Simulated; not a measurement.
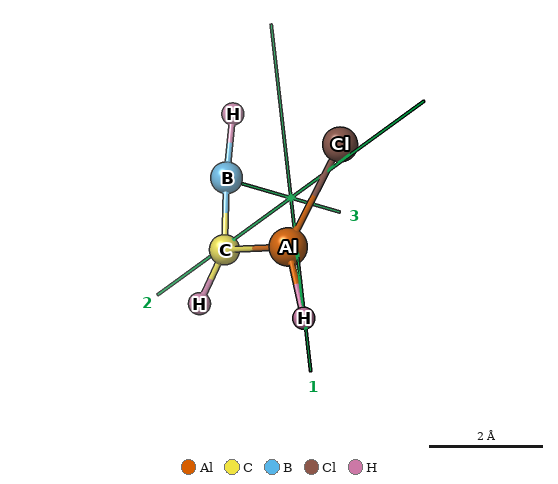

The three principal axes of inertia are drawn and numbered. Distant atoms are faded towards the background colour. The computed structure is the end point of a PBE0-D4/def2-TZVP optimisation. No frequency run is at hand to confirm it as a minimum. Masses are those of the most abundant isotopes; constants are for the rigid equilibrium geometry.

> Which line is the a axis (least moment of inertia), which b and which c?

a is line 2, b is line 1, c is line 3; the moments are 55.1, 166, 221 u Å².

> Classify the rotor and give the rotational constants (cm⁻¹).

An asymmetric top (Cs): A = 0.306, B = 0.101, C = 0.0762 cm⁻¹. Ray's parameter κ is −0.78, nearer the prolate limit.

Cost: the PBE0-D4/def2-TZVP run behind this (7 atoms in its input) took 19 s on 2 threads of Arm Neoverse V2. The host was shared, so the time is rough. The program was a development build.
